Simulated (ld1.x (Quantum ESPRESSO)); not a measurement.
# A PAW potential for Hg, from input to tests

Task: generate the file, and judge it by its errors in other configurations, its logarithmic derivatives, its ghosts and its cutoff.

The numbers are computed with ld1.x (Quantum ESPRESSO) 7.5 (PBE, scalar-relativistic, spin-unpolarised reference atom).

**1. Settings**

The settings as typed:

- element: mercury (Hg, Z = 80)
- type: PAW
- frozen core: [Xe] 4f14
- valence charge: 12
- reference configuration: 5d10 6s2 6p0
- partial waves: 6s (bound): rcut 1.70, rcutus 1.95 bohr; 6s channel at 3.4 Ry: rcut 1.70, rcutus 1.95 bohr; 6p (bound, empty): rcut 3.15, rcutus 3.60 bohr; 6p channel at 1.3 Ry: rcut 3.15, rcutus 3.60 bohr; 5d (bound): rcut 1.05, rcutus 1.20 bohr; 5d channel at 0.1 Ry: rcut 1.05, rcutus 1.20 bohr
- local potential: all-electron potential smoothed inside 0.95 bohr (lloc = -1)
- core correction: not asked for
- augmentation charge: PSQ, radius 1.05 bohr

An earlier all-electron run gives the scale for the radii.

All-electron outer shells of the reference configuration (PBE, scalar-relativistic, ld1.x):

```
shell  level (eV)  outermost node (bohr)  outermost maximum (bohr)
   4f      -95.89                      –                      0.37
   5p      -66.52                   0.51                      0.93
   5d       -9.86                   0.55                      1.17
   6s       -6.82                   1.08                      2.21
   6p       -1.05                   1.28                      3.34
```

**2. Generating the potential**

Hg.in

```
 &input
   title='Hg', zed=80., rel=1, dft='PBE', iswitch=3,
   config='[Xe] 4f14 5d10 6s2 6p0',
   nld=3, rlderiv=3.90, eminld=-3.0, emaxld=5.0, deld=0.02
 /
 &inputp
   pseudotype=3, lpaw=.true., tm=.true., lloc=-1, rcloc=0.95,
   nlcc=.false.,
   which_augfun='PSQ', rmatch_augfun=1.05,
   file_pseudopw='Hg.UPF', file_wfcaegen='ae.wfc', file_wfcncgen='nc.wfc', file_beta='beta', file_chi='chi', file_wfcusgen='us.wfc'
 /
6
6S  1  0   2.00   0.00  1.70  1.95  0.0
6S  1  0   0.00   3.40  1.70  1.95  0.0
6P  2  1   0.00   0.00  3.15  3.60  0.0
6P  2  1   0.00   1.30  3.15  3.60  0.0
5D  3  2  10.00   0.00  1.05  1.20  0.0
5D  3  2   0.00   0.10  1.05  1.20  0.0
 &test
   configts(1)='5d10 6s2 6p0'
 /
```

Launch:

```sh
ld1.x < Hg.in > Hg.out
```

Output in Hg.out (without the banner and most projector matrices):

```text
     Program LD1 v.7.5
     --------------------------- All-electron run ----------------------------

     Hg
     scalar relativistic calculation

     atomic number is 80.00
     dft =PBE   lsd =0 sic =0 latt =0  beta=0.20 tr2=1.0E-14
     Exchange-correlation= PBE
                           (   1   4   3   4   0   0   0)
     mesh =1279 r(mesh) =  98.78773 a.u. xmin = -7.00 dx = 0.01250
     1 Ry =  13.60569312 eV, c = 137.03599908

     n l     nl                  e(Ry)          e(Ha)          e(eV)
     1 0     1S 1( 2.00)     -6114.2189     -3057.1094    -83188.1858
     2 0     2S 1( 2.00)     -1083.6157      -541.8078    -14743.3425
     2 1     2P 1( 6.00)      -934.2430      -467.1215    -12711.0234
     3 0     3S 1( 2.00)      -257.1447      -128.5723     -3498.6314
     3 1     3P 1( 6.00)      -213.9981      -106.9990     -2911.5919
     4 0     4S 1( 2.00)       -56.5392       -28.2696      -769.2548
     4 1     4P 1( 6.00)       -42.3970       -21.1985      -576.8407
     3 2     3D 1(10.00)      -168.6586       -84.3293     -2294.7168
     5 0     5S 1( 2.00)        -8.6862        -4.3431      -118.1816
     5 1     5P 1( 6.00)        -4.8888        -2.4444       -66.5152
     4 2     4D 1(10.00)       -25.6322       -12.8161      -348.7442
     4 3     4F 1(14.00)        -7.0476        -3.5238       -95.8877
     5 2     5D 1(10.00)        -0.7247        -0.3624        -9.8601
     6 0     6S 1( 2.00)        -0.5010        -0.2505        -6.8165
     6 1     6P 1( 0.00)        -0.0769        -0.0384        -1.0459

     final scf error:  8.0E-15 reached in  36 iterations

     Etot =  -39245.432733 Ry,  -19622.716367 Ha, -533961.314250 eV

     Ekin =   44069.436886 Ry,   22034.718443 Ha,  599595.234369 eV
     Encl =  -97785.010459 Ry,  -48892.505229 Ha,-1330432.844334 eV
     Eh   =   15210.777881 Ry,    7605.388940 Ha,  206953.176010 eV
     Exc  =    -740.637041 Ry,    -370.318520 Ha,  -10076.880295 eV

     normalization and overlap integrals

     s(1S/1S) =  1.000000  <r> =   0.0166  <r2> =    0.0004  r(max) =   0.0102
     s(2S/2S) =  1.000000  <r> =   0.0699  <r2> =    0.0058  r(max) =   0.0589
     s(2P/2P) =  1.000000  <r> =   0.0633  <r2> =    0.0049  r(max) =   0.0488
     s(3S/3S) =  1.000000  <r> =   0.1806  <r2> =    0.0373  r(max) =   0.1662
     s(3P/3P) =  1.000000  <r> =   0.1821  <r2> =    0.0385  r(max) =   0.1662
     s(4S/4S) =  1.000000  <r> =   0.3992  <r2> =    0.1798  r(max) =   0.3746
     s(4P/4P) =  1.000000  <r> =   0.4254  <r2> =    0.2057  r(max) =   0.3938
     s(3D/3D) =  1.000000  <r> =   0.1650  <r2> =    0.0319  r(max) =   0.1361
     s(5S/5S) =  1.000000  <r> =   0.9014  <r2> =    0.9114  r(max) =   0.8232
     s(5P/5P) =  1.000000  <r> =   1.0396  <r2> =    1.2223  r(max) =   0.9328
     s(4D/4D) =  1.000000  <r> =   0.4489  <r2> =    0.2327  r(max) =   0.4037
     s(4F/4F) =  1.000000  <r> =   0.4825  <r2> =    0.2810  r(max) =   0.3653
     s(5D/5D) =  1.000000  <r> =   1.4992  <r2> =    2.6878  r(max) =   1.1682
     s(6S/6S) =  1.000000  <r> =   2.6974  <r2> =    8.3850  r(max) =   2.2100
     s(6P/6P) =  1.000000  <r> =   4.5917  <r2> =   25.5296  r(max) =   3.3383

     ------------------------ End of All-electron run ------------------------

     --------------------- Generating PAW atomic setup --------------------

      Generating local potential from pseudized AE potential:
      Matching radius rcloc =   0.9500

      Local pseudo, rcloc= 0.945 Estimated cut-off energy=    28.06 Ry

      Computing core charge for PAW:

       r > 0.97 : true rho core
       r < 0.97 : rho core = a sin(br)/r    a=  23.69  b=   2.56

      Integrated core pseudo-charge :  13.95
      Wfc-us  6S rcutus= 1.950  Estimated cut-off energy=    11.08 Ry
      Wfc-us  6S rcutus= 1.950  Estimated cut-off energy=    16.95 Ry
      Wfc-us  6P rcutus= 3.644  Estimated cut-off energy=     5.70 Ry
      Wfc-us  6P rcutus= 3.644  Estimated cut-off energy=    11.08 Ry
      Wfc-us  5D rcutus= 1.213  Estimated cut-off energy=    75.81 Ry
      Wfc-us  5D rcutus= 1.213  Estimated cut-off energy=    77.28 Ry

     Required augmentation: PSQ   radius:    1.050000

     Q pseudized with Bessel functions
     Expected ecutrho=     371.7525 due to l1=  2   l2=  2

     Estimated PAW energy = -804.962046 Ryd

     The PAW screened D coefficients
     0.68064     1.00582     0.00000     0.00000     0.00000     0.00000
     1.00582     1.51173     0.00000     0.00000     0.00000     0.00000
     0.00000     0.00000     0.34483     0.58851     0.00000     0.00000
     0.00000     0.00000     0.58851     1.03176     0.00000     0.00000
     0.00000     0.00000     0.00000     0.00000     2.12572     1.79172
     0.00000     0.00000     0.00000     0.00000     1.79172     1.51097

     The PAW descreened D coefficients (US)
     2.62019     5.03451     0.00000     0.00000     0.00000     0.00000
     5.03451     3.02175     0.00000     0.00000     0.00000     0.00000
     0.00000     0.00000     0.41556     0.38754     0.00000     0.00000
     0.00000     0.00000     0.38754     0.04578     0.00000     0.00000
     0.00000     0.00000     0.00000     0.00000     2.68099     2.18663
     0.00000     0.00000     0.00000     0.00000     2.18663     1.78527

     ------------------- End of pseudopotential generation -------------------

     [... the all-electron block is printed once more ...]


     Computing logarithmic derivative in   3.90299
     Computing logarithmic derivative in   3.90299
     Computing the partial wave expansion
     R is outside the sphere for l=    0 j= 0.00
     R is outside the sphere for l=    0 j= 0.00
     R is outside the sphere for l=    1 j= 0.00
     R is outside the sphere for l=    1 j= 0.00
     R is outside the sphere for l=    2 j= 0.00
     R is outside the sphere for l=    2 j= 0.00

     ---------------------- Testing the pseudopotential ----------------------

     Hg
     scalar relativistic calculation

     atomic number is 80.00   valence charge is 12.00
     dft = SLA  PW   PBX  PBC   lsd =0 sic =0 latt =0  beta=0.20 tr2=1.0E-14
     mesh =1279 r(mesh) =  98.78773 xmin = -7.00 dx = 0.01250

     n l     nl             e AE (Ry)        e PS (Ry)    De AE-PS (Ry)
     3 2     5D   1(10.00)       -0.72470       -0.72471        0.00001
     1 0     6S   1( 2.00)       -0.50100       -0.50100        0.00000
     2 1     6P   1( 0.00)       -0.07687       -0.07687        0.00000

     eps = 9.2E-15  iter = 10

     Etot =  -39245.432733 Ry,  -19622.716367 Ha, -533961.314250 eV
     Etotps =  -804.962083 Ry,    -402.481041 Ha,  -10952.067071 eV

     Ekin =     192.378285 Ry,      96.189142 Ha,    2617.439903 eV
     Encl =    -334.944102 Ry,    -167.472051 Ha,   -4557.146668 eV
     Ehrt =      78.240748 Ry,      39.120374 Ha,    1064.519609 eV
     Ecxc =    -740.637013 Ry,    -370.318507 Ha,  -10076.879915 eV

     ---------------------- End of pseudopotential test ----------------------
```

Run time: 1.8 s. Hardware: 1 thread of Neoverse-V2, shared host. (Generation and the later configuration tests together.)

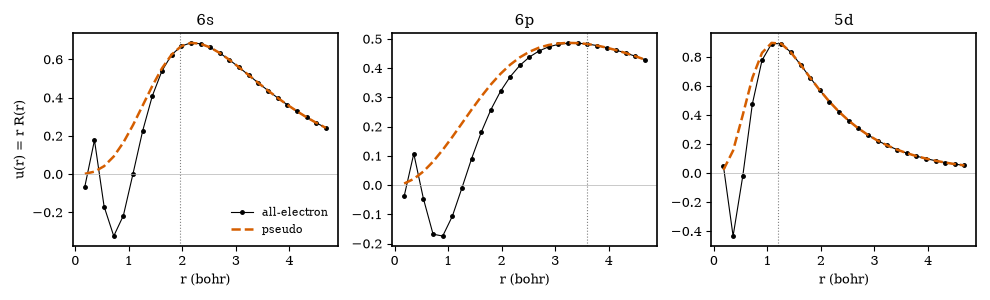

All-electron and pseudo partial waves (6s, 6p, 5d), with the matching radii dotted. The curves join 26 sampled radii, too few to resolve the innermost nodes.

**3. Transferability test**

Hg.test.in

```
 &input
   title='Hg', zed=80., rel=1, dft='PBE', iswitch=2,
   config='[Xe] 4f14 5d10 6s2 6p0'
 /
 &test
   file_pseudo='Hg.UPF', nconf=8,
   configts(1)='5d10 6s2 6p0',
   configts(2)='5d10 6s1 6p0',
   configts(3)='5d10 6s0 6p0',
   configts(4)='5d9 6s0 6p0',
   configts(5)='5d10 6s1.5 6p0',
   configts(6)='5d9 6s2 6p0',
   configts(7)='5d8 6s0 6p0',
   configts(8)='5d10 6s0 6p1'
 /
```

Launch:

```sh
ld1.x < Hg.test.in > Hg.test.out
```

Hg.test.out, the pseudopotential blocks, each with the warnings that came before it, shortened:

```text
     ---------------------- Testing the pseudopotential ----------------------

     Hg
     scalar relativistic calculation

     atomic number is 80.00   valence charge is 12.00
     dft =SLA  PW   PBX  PBC   lsd =0 sic =0 latt =0  beta=0.20 tr2=1.0E-14
     mesh =1279 r(mesh) =  98.78773 xmin = -7.00 dx = 0.01250

     n l     nl             e AE (Ry)        e PS (Ry)    De AE-PS (Ry)
     3 2     5D   1(10.00)       -0.72470       -0.72471        0.00001
     1 0     6S   1( 2.00)       -0.50100       -0.50100        0.00000
     2 1     6P   1( 0.00)       -0.07687       -0.07687        0.00000

     eps = 9.2E-15  iter = 10

     Etot =  -39245.432733 Ry,  -19622.716367 Ha, -533961.314251 eV
     Etotps =  -804.962083 Ry,    -402.481041 Ha,  -10952.067071 eV

     Ekin =     192.378285 Ry,      96.189142 Ha,    2617.439903 eV
     Encl =    -334.944102 Ry,    -167.472051 Ha,   -4557.146668 eV
     Ehrt =      78.240748 Ry,      39.120374 Ha,    1064.519609 eV
     Ecxc =    -740.637013 Ry,    -370.318507 Ha,  -10076.879915 eV

     ---------------------- End of pseudopotential test ----------------------

     BEWARE! Errors in PS-KS equations
     Warning: n=1, l=0 expected 0 nodes, found 1
     Warning: n=2, l=1 expected 0 nodes, found 1
     ---------------------- Testing the pseudopotential ----------------------

     Hg
     [...]
     n l     nl             e AE (Ry)        e PS (Ry)    De AE-PS (Ry)
     3 2     5D   1(10.00)       -1.38485       -2.11323        0.72837  !
     1 0     6S   1( 1.00)       -1.08135       -1.08135        0.00000
     2 1     6P   1( 0.00)       -0.54743       -0.54743        0.00000

     eps = 2.8E-15  iter = 39

     Etot =  -39244.647215 Ry,  -19622.323607 Ha, -533950.626722 eV
     Etotps =  -803.865285 Ry,    -401.932642 Ha,  -10937.144375 eV
     dEtot_ae =       0.785519 Ry
     dEtot_ps =       1.096798 Ry,   Delta E=      -0.311279 Ry

     [...]
     ---------------------- End of pseudopotential test ----------------------

     ---------------------- Testing the pseudopotential ----------------------

     Hg
     [...]
     n l     nl             e AE (Ry)        e PS (Ry)    De AE-PS (Ry)
     3 2     5D   1(10.00)       -2.11540       -2.11323       -0.00217
     1 0     6S   1( 0.00)       -1.71684       -1.71684        0.00000
     2 1     6P   1( 0.00)       -1.09195       -1.08875       -0.00320

     eps = 5.2E-15  iter = 28

     Etot =  -39243.252559 Ry,  -19621.626280 Ha, -533931.651472 eV
     Etotps =  -802.783930 Ry,    -401.391965 Ha,  -10922.431792 eV
     dEtot_ae =       2.180174 Ry
     dEtot_ps =       2.178153 Ry,   Delta E=       0.002021 Ry

     [...]
     ---------------------- End of pseudopotential test ----------------------
```

6 tests gave no usable energy difference (5d10 6s1 6p0; 5d9 6s0 6p0; 5d10 6s1.5 6p0; 5d9 6s2 6p0; others); the test run stopped with "negative rho".

The tests as a table, with energies relative to 5d10 6s2 6p0.

| valence configuration | charge | ΔE all-electron (eV) | error AE − PS (meV) |
| --- | --- | --- | --- |
| 5d10 6s0 6p0 | +2 | 29.663 | +27 |

**4. Logarithmic derivatives**

Taken from the files of the generation run. The phase is arctan(r·u′/u) with u = r·R, unwrapped, with energies in Ry. A pole is an energy at which the radial function vanishes at the test radius. The pseudo phase is shifted by a multiple of π to meet the all-electron one at the reference energy. Levels narrower than the energy grid can be missing from the poles. Left out: p, where the overlap operator is not positive , so their phases aren't trusted. The last column is the largest difference on the grid between −1 and +1 Ry.

| channel | radius (bohr) | reference (Ry) | poles AE | poles PS | window around the reference with phases within 0.05 rad (Ry) | largest difference near zero (rad) |
| --- | --- | --- | --- | --- | --- | --- |
| s | 3.90 | -0.50 | -0.25, 2.99 | -0.75, -0.25, 2.99 | above -0.7 | 3.139 |
| d | 3.90 | -0.72 | -0.70, 1.96 | -0.70, 1.96 | the whole range | 0.000 |

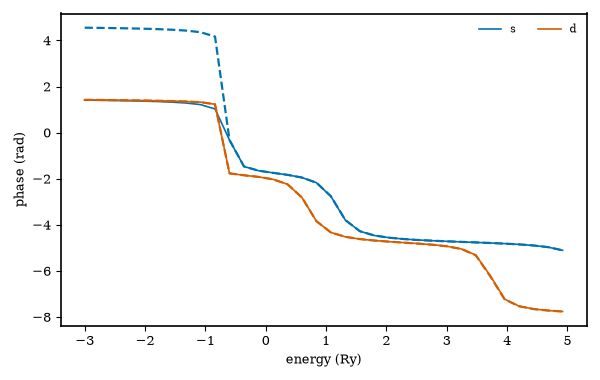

Phases by channel: all-electron solid, pseudo dashed.

**5. Cutoff and ghost test in a Bessel basis**

This step uses the generator's waves and projectors in a separate script. Basis: spherical Bessel functions vanishing at 20 bohr, q² up to the cutoff; potential fixed at the reference.

No cutoffs are read. The overlap operator is not positive in p (lowest eigenvalue -0.413), so the test is not defined there. Ghost test: ghost states, bound below the all-electron valence or empty levels of the same l: s at -465.1 eV, s at -9.7 eV (p not tested).

**6. Outcome**

| quantity | value |
| --- | --- |
| cutoffs | not determined |
| bound ghosts | s at -465.13 eV, s at -9.74 eV |
| largest test error (AE − PS) | +27 meV, for 5d10 6s0 6p0 (6 tests unsolved) |
| largest phase difference near zero energy, channels read | 3.139 rad |
| lowest eigenvalue of the overlap (Bessel basis) | -0.413 (p) |
| density cutoff estimated by the generator | 372 Ry |

What this shows: It has a bound ghost (s), a state that the atom doesn't have, and that rules the file out. The overlap operator is not positive definite in p, so a plane-wave run would break down once the basis is large enough. The worst unpolarised test, 5d10 6s0 6p0, is off by 27 meV on 29.7 eV; by total energies transferability rates as fair where solved. The test run broke off, so later configurations gave nothing; the verdict rests on few tests. No cutoffs are read. Of the channels read, s scatters worst near zero energy, by up to 3.14 rad. A step near π is an extra or missing state, not a misfit of shape. The pseudo curves have a pole with no partner nearby in the atom's: s at -0.75 Ry. All of this concerns the isolated atom, not yet a solid.
